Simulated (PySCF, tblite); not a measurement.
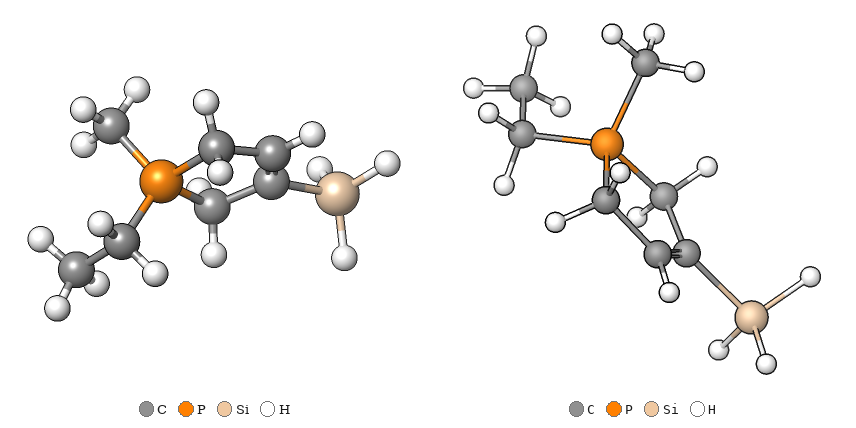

Two views of one molecule.

The species has charge +1 and is a spin singlet. The computed structure is the end point of a GFN2-xTB optimisation. A GFN2-xTB frequency run at this geometry shows a minimum.

What does the picture show?

The species is C7H16PSi(+). SMILES: `CC[P@@+]1(C)CC=C([SiH3])C1`. Independent rings (smallest set): 1 of 5 members. Among its groups: alkene, Si–H bond. The point group is C1. Coordination: 5 C tetrahedral; 1 P tetrahedral; 2 C trigonal planar; 1 Si tetrahedral.

The parts below concern this one geometry. Atoms keep their numbers from picture to picture.

### Shape

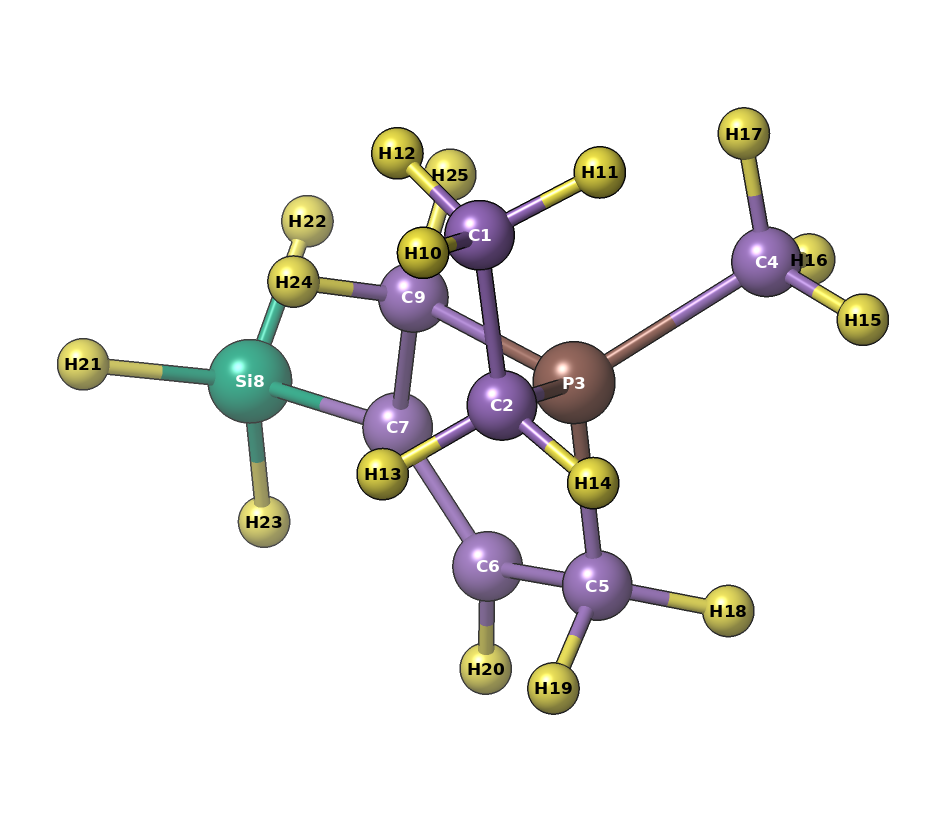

P3 lies behind C2. The molecule seen a little off the C2–P3 bond, C2 in front. Atoms fade into the background with distance from the viewer. A GFN2-xTB frequency run at this geometry shows a minimum.

> What is the torsion angle C1–C2–P3–C4? The sign is positive where the front bond must turn clockwise to cover the back bond.

56°, synclinal (gauche). The bonds about C2–P3 are staggered.

### NMR shielding

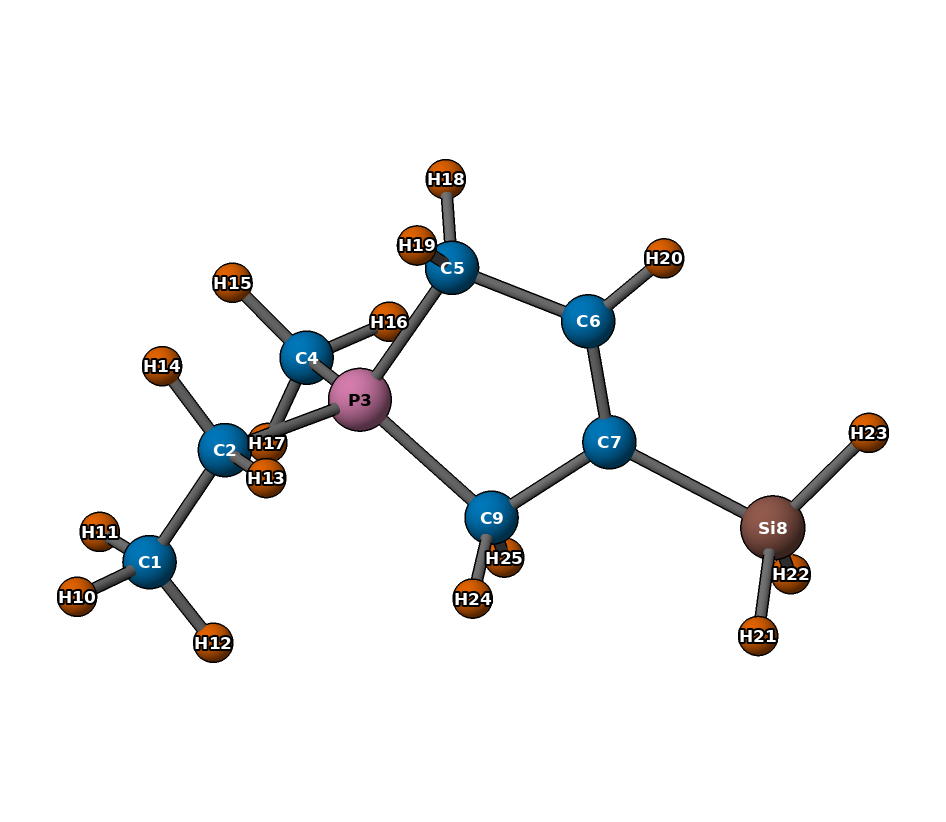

The questions are on isotropic NMR shieldings of the C atoms. A GFN2-xTB frequency run at this geometry shows a minimum. Properties computed with GIAO PBE0/pcSseg-1 NMR shielding, non-relativistic, gas phase (PySCF 2.14.0).

> Which C atom is the most shielded (lowest chemical shift)?

C4 (179.1 ppm).

> Which C atom is the least shielded (highest chemical shift)?

C7 (41.0 ppm).

> How wide is the range of C shifts?

138.1 ppm.

List the isotropic NMR shieldings of the C atoms.

| atom | σ (ppm) |
| --- | --- |
| C1 | 178.4 |
| C2 | 163.5 |
| C4 | 179.1 |
| C5 | 148.2 |
| C6 | 44.7 |
| C7 | 41.0 |
| C9 | 148.3 |

### Ring current

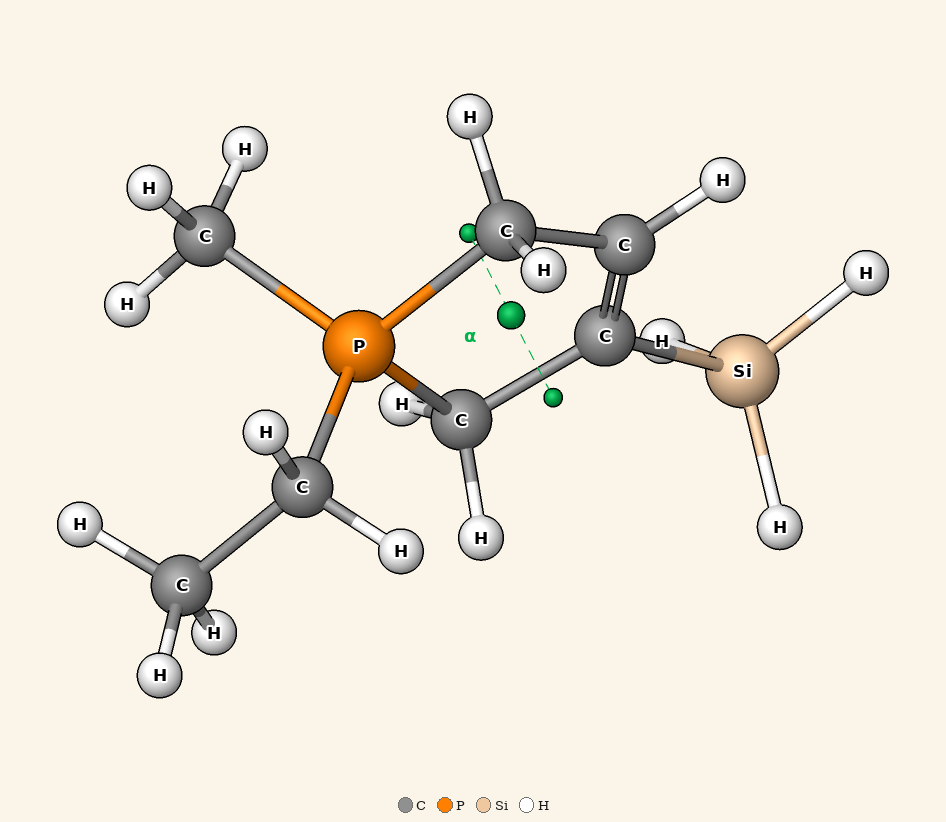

The small points mark where nucleus-independent chemical shifts (NICS) were computed: at the centre of each lettered ring and 1 Å above and below it. A GFN2-xTB frequency run at this geometry shows a minimum. Properties computed with GIAO PBE0/pcSseg-1 NMR shielding, non-relativistic, gas phase (PySCF 2.14.0).

Give NICS(0), NICS(1) and the out-of-plane component NICS(1)zz for each ring (means of the two sides).

| ring | members | NICS(0) | NICS(1) | NICS(1)zz |
| --- | --- | --- | --- | --- |
| α | C4P | −2.8 | −3.8 | −2.6 |

Values in ppm.

> What do the values say about the ring currents?

Ring α: weak, as in a non-aromatic ring. NICS is one index among several.

### Electronic properties

A GFN2-xTB frequency run at this geometry shows a minimum. Properties computed with PBE0/pcSseg-1, gas phase (PySCF 2.14.0).

> Estimate the HOMO energy (Kohn–Sham orbital).

−11.45 eV.

> What is the HOMO–LUMO gap?

7.52 eV.

The geometry is semi-empirical. Around P, Si such bond lengths and angles can be off by a tenth of an ångström or more and by several degrees, and values that hang on the shape move with them.

Wall-clock, with 25 atoms in the input: PBE0/pcSseg-1 NMR shielding in PySCF, 53 s, on one thread of Arm Neoverse V2. Time covers all that its run computed. The hosts were shared with other jobs, which can slow a run.
